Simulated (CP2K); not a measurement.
# PBE0/def2-TZVPP run of BNH4 (SMILES BN)

Aim: the energy change on altering one bond length of BNH4 at PBE0/def2-TZVPP, from 2 runs. 

Program for the calculation: CP2K 2026.2.

1 further run of the same task is left out (set aside as unsound or not needed).

### 1 The molecule

BNH4 has 6 atoms, charge 0, and is taken as a singlet. SMILES: `BN`. The shape is that of a PBE0-D4/def2-TZVP optimisation.

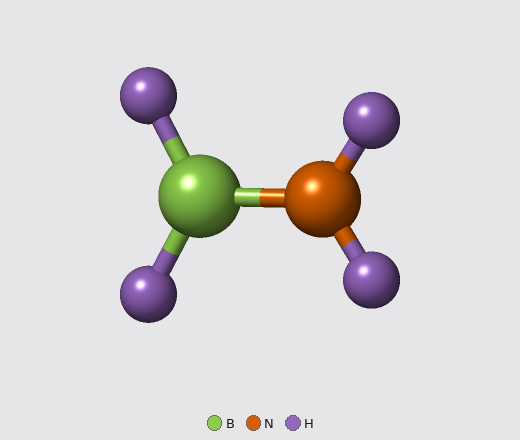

Viewed from a chosen angle; boron green, nitrogen orange, hydrogen purple.

### 2 A single-point energy at PBE0/def2-TZVPP

File molecule.inp:

```
&GLOBAL
  PROJECT_NAME molecule
  RUN_TYPE ENERGY
  PRINT_LEVEL MEDIUM
&END GLOBAL
&FORCE_EVAL
  METHOD QS
  &DFT
    BASIS_SET_FILE_NAME ./def2_tzvpp.basis
    POTENTIAL_FILE_NAME POTENTIAL
    &QS
      METHOD GAPW
      EPS_DEFAULT 1.0E-10
    &END QS
    &MGRID
      CUTOFF 280
      REL_CUTOFF 50
      NGRIDS 4
    &END MGRID
    &POISSON
      PERIODIC NONE
      POISSON_SOLVER MULTIPOLE
    &END POISSON
    &SCF
      SCF_GUESS ATOMIC
      EPS_SCF 1.0E-07
      MAX_SCF 80
      ADDED_MOS 10
      &DIAGONALIZATION
        ALGORITHM STANDARD
      &END DIAGONALIZATION
      &MIXING
        METHOD DIRECT_P_MIXING
        ALPHA 0.4
      &END MIXING
    &END SCF
    &XC
      &XC_FUNCTIONAL
        &HYB_GGA_XC_PBEH
        &END HYB_GGA_XC_PBEH
      &END XC_FUNCTIONAL
      &HF
        FRACTION 0.25
        &SCREENING
          EPS_SCHWARZ 1.0E-10
        &END SCREENING
        &MEMORY
          MAX_MEMORY 1050
        &END MEMORY
      &END HF
    &END XC
    &PRINT
      &MOMENTS
        PERIODIC F
        REFERENCE COM
        MAX_MOMENT 1
      &END MOMENTS
      &MO ON
        ENERGIES T
        OCCUPATION_NUMBERS T
        NDIGITS 6
        &EACH
          QS_SCF 0
        &END EACH
        ADD_LAST NUMERIC
      &END MO
      &LOWDIN ON
      &END LOWDIN
      &HIRSHFELD OFF
      &END HIRSHFELD
    &END PRINT
  &END DFT
  &SUBSYS
    &CELL
      ABC 8.3 9.7 8.9
      PERIODIC NONE
    &END CELL
    &COORD
      B     -0.128200    -0.679600    -0.025600
      N      0.146100     0.677400     0.010800
      H      0.225800    -1.368000     0.887500
      H     -0.712000    -1.128700    -0.969200
      H     -0.121600     1.313700    -0.720800
      H      0.632000     1.121400     0.771300
    &END COORD
    &TOPOLOGY
      &CENTER_COORDINATES
      &END CENTER_COORDINATES
    &END TOPOLOGY
    &KIND B
      BASIS_SET def2-TZVPP
      POTENTIAL ALL
      LEBEDEV_GRID 194
      RADIAL_GRID 100
    &END KIND
    &KIND N
      BASIS_SET def2-TZVPP
      POTENTIAL ALL
      LEBEDEV_GRID 194
      RADIAL_GRID 100
    &END KIND
    &KIND H
      BASIS_SET def2-TZVPP
      POTENTIAL ALL
      LEBEDEV_GRID 194
      RADIAL_GRID 100
    &END KIND
  &END SUBSYS
&END FORCE_EVAL
```

Run with:

```sh
$ OMP_NUM_THREADS=1 cp2k.psmp molecule.inp > molecule.out
```

Standard output:

```text
CP2K| version string:                                       CP2K version 2026.2
[...]
 GLOBAL| Method name                                                        CP2K
[...]
 GLOBAL| Run type                                                         ENERGY
[...]
 DFT| Spin restricted Kohn-Sham (RKS) calculation                            RKS
 DFT| Multiplicity                                                             1
[...]
 DFT| Charge                                                                   0
[...]
 FUNCTIONAL| HYB_GGA_XC_PBEH:
[...]
 QS| Method:                                                                GAPW
[...]
 QS| Density cutoff [a.u.]:                                                140.0
[...]
 QS| Relative density cutoff [a.u.]:                                        25.0
[...]
                             - Atoms:                                          6
[...]
                             - Spherical basis functions:                    118
[...]
 Number of electrons:                                                         16
[...]
     1 P_Mix/Diag. 0.40E+00    6.7     0.38464217       -82.1093096924 -8.21E+01
[...]
    13 DIIS/Diag.  0.25E-06    1.4     0.00000009       -81.9650367903 -5.51E-12
  *** SCF run converged in    13 steps ***
[...]
  Overlap energy of the core charge distribution:               0.00001713989944
  Self energy of the core charge distribution:                -69.69381038746909
  Core Hamiltonian energy:                                    -11.69958183028037
  Hartree energy:                                              26.28712512804320
  Exchange-correlation energy:                                 -4.33303301359249
  Hartree-Fock Exchange energy:                                -2.98216645723834
[...]
                     Mulliken Population Analysis
 #  Atom  Element  Kind  Atomic population                           Net charge
       1     B        1          5.021815                             -0.021815
       2     N        2          7.299277                             -0.299277
       3     H        3          1.028403                             -0.028403
       4     H        3          1.027419                             -0.027419
       5     H        3          0.811526                              0.188474
       6     H        3          0.811561                              0.188439
 # Total charge                             16.000000                 -0.000000
[...]
  Dipole moment [Debye]
    X=  0.3932652E+00 Y=  0.1941140E+01 Z=  0.5109823E-01  Total=      1.9812356
 ENERGY| Total FORCE_EVAL ( QS ) energy [hartree]            -81.965036790277750
[...]
```

It took 25 s on 1 thread of Arm Neoverse V1, shared host; peak memory 0.58 GiB.

### 3 The distorted shape, same level

File molecule.xyz:

```xyz
6

B     -0.169352    -0.883187    -0.031061
N      0.146100     0.677400     0.010800
H      0.184648    -1.571587     0.882039
H     -0.753152    -1.332287    -0.974661
H     -0.121600     1.313700    -0.720800
H      0.632000     1.121400     0.771300
```

File calc.inp:

```
&GLOBAL
    PROJECT_NAME calc
    RUN_TYPE ENERGY
    PRINT_LEVEL MEDIUM
&END
&FORCE_EVAL
    METHOD QUICKSTEP
    &DFT
        BASIS_SET_FILE_NAME ./def2_tzvpp.basis
        POTENTIAL_FILE_NAME POTENTIAL
        CHARGE 0
        MULTIPLICITY 1
        ! Quickstep
        &QS
            METHOD GAPW
            EPS_DEFAULT 1.0E-10
        &END
        ! real-space grids
        &MGRID
            CUTOFF 280
            REL_CUTOFF 50
            NGRIDS 4
        &END
        &POISSON
            PERIODIC NONE
            POISSON_SOLVER MULTIPOLE
        &END
        &SCF
            SCF_GUESS ATOMIC
            EPS_SCF 1.0E-07
            MAX_SCF 100
            ADDED_MOS 5
            &DIAGONALIZATION
                ALGORITHM STANDARD
            &END
            &MIXING
                METHOD DIRECT_P_MIXING
                ALPHA 0.4
            &END
        &END
        &XC
            &XC_FUNCTIONAL
                &HYB_GGA_XC_PBEH
                &END
            &END
            ! exact exchange
            &HF
                FRACTION 0.25
                &SCREENING
                    EPS_SCHWARZ 1.0E-10
                    SCREEN_ON_INITIAL_P F
                &END
                &INTERACTION_POTENTIAL
                    POTENTIAL_TYPE COULOMB
                &END
                &MEMORY
                    MAX_MEMORY 1050
                &END
            &END
        &END
        &PRINT
            &MOMENTS
                PERIODIC F
                REFERENCE COM
                MAX_MOMENT 1
            &END
            &MO ON
                ENERGIES T
                OCCUPATION_NUMBERS T
                NDIGITS 6
                &EACH
                    QS_SCF 0
                &END
                ADD_LAST NUMERIC
            &END
            &LOWDIN ON
            &END
            &HIRSHFELD OFF
            &END
        &END
    &END
    &SUBSYS
        &CELL
            ABC [angstrom] 8.4 9.9 8.9
            PERIODIC NONE
        &END
        &TOPOLOGY
            COORD_FILE_NAME molecule.xyz
            COORD_FILE_FORMAT XYZ
            &CENTER_COORDINATES
            &END
        &END
        &KIND B
            BASIS_SET def2-TZVPP
            POTENTIAL ALL
            LEBEDEV_GRID 194
            RADIAL_GRID 100
        &END
        &KIND N
            BASIS_SET def2-TZVPP
            POTENTIAL ALL
            LEBEDEV_GRID 194
            RADIAL_GRID 100
        &END
        &KIND H
            BASIS_SET def2-TZVPP
            POTENTIAL ALL
            LEBEDEV_GRID 194
            RADIAL_GRID 100
        &END
    &END
&END
```

Run with:

```sh
$ OMP_NUM_THREADS=1 cp2k.psmp -i calc.inp -o calc.out
```

Standard output:

```text
CP2K| version string:                                       CP2K version 2026.2
[...]
 GLOBAL| Method name                                                        CP2K
[...]
 GLOBAL| Run type                                                         ENERGY
[...]
 DFT| Spin restricted Kohn-Sham (RKS) calculation                            RKS
 DFT| Multiplicity                                                             1
[...]
 DFT| Charge                                                                   0
[...]
 FUNCTIONAL| HYB_GGA_XC_PBEH:
[...]
 QS| Method:                                                                GAPW
[...]
 QS| Density cutoff [a.u.]:                                                140.0
[...]
 QS| Relative density cutoff [a.u.]:                                        25.0
[...]
                             - Atoms:                                          6
[...]
                             - Spherical basis functions:                    118
[...]
 Number of electrons:                                                         16
[...]
     1 P_Mix/Diag. 0.40E+00    6.6     0.36991427       -81.9173463841 -8.19E+01
[...]
    14 DIIS/Diag.  0.63E-07    1.4     0.00000003       -81.9405290167 -5.40E-13
  *** SCF run converged in    14 steps ***
[...]
  Overlap energy of the core charge distribution:               0.00001027952349
  Self energy of the core charge distribution:                -69.69381038746909
  Core Hamiltonian energy:                                    -11.95302307267118
  Hartree energy:                                              26.54221367365308
  Exchange-correlation energy:                                 -4.27304297256869
  Hartree-Fock Exchange energy:                                -2.95964104279546
[...]
                     Mulliken Population Analysis
 #  Atom  Element  Kind  Atomic population                           Net charge
       1     B        1          4.926422                              0.073578
       2     N        2          7.430543                             -0.430543
       3     H        3          1.002902                             -0.002902
       4     H        3          1.002139                             -0.002139
       5     H        3          0.819021                              0.180979
       6     H        3          0.818973                              0.181027
 # Total charge                             16.000000                  0.000000
[...]
  Dipole moment [Debye]
    X=  0.2536294E+00 Y=  0.1257420E+01 Z=  0.3318244E-01  Total=      1.2831733
 ENERGY| Total FORCE_EVAL ( QS ) energy [hartree]            -81.940529016677417
[...]
```

It took 26 s on 1 thread of Arm Neoverse V1, shared host; peak memory 0.58 GiB.

### 4 What came out

At PBE0/def2-TZVPP:

| quantity | value |
| --- | --- |
| first shape: total energy | -81.96504 Eh |
| first shape: dipole moment | 1.98 D |
| first shape: HOMO energy | -8.68 eV |
| first shape: LUMO energy | 0.24 eV |
| first shape: HOMO–LUMO gap | 8.92 eV |
| distorted shape: total energy | -81.94053 Eh |
| distorted shape: dipole moment | 1.28 D |
| distorted shape: HOMO energy | -7.85 eV |
| distorted shape: LUMO energy | -0.55 eV |
| distorted shape: HOMO–LUMO gap | 7.30 eV |
| energy change with the B1–N2 bond stretched from 1.385 to 1.593 Å | 0.667 eV |

With the B1–N2 bond stretched from 1.385 to 1.593 Å the energy rises by 0.67 eV (64.3 kJ/mol).
